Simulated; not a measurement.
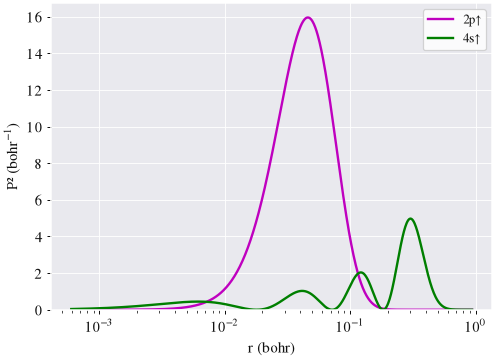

The polonium ion Po⁶⁵⁺ in the configuration [Ar] 4s1 (high spin). Computed with the in-house radial solver: scalar-relativistic Kohn-Sham, r2SCAN, spin-polarised, spherical densities, finite nucleus.

The plot shows the radial probability densities P² of 2p up and 4s up.

What does the plot show?

Answer. 2p up: outer maximum at 0.0460 bohr, ⟨r⟩ = 0.0591 bohr, 0 nodes, eigenvalue −19.51 keV; 4s up: outer maximum at 0.303 bohr, ⟨r⟩ = 0.301 bohr, 3 nodes, eigenvalue −4455 eV.

The run behind this took 0.11 s of wall time on one thread of Arm Neoverse V1. The host was shared, so the time is rough.
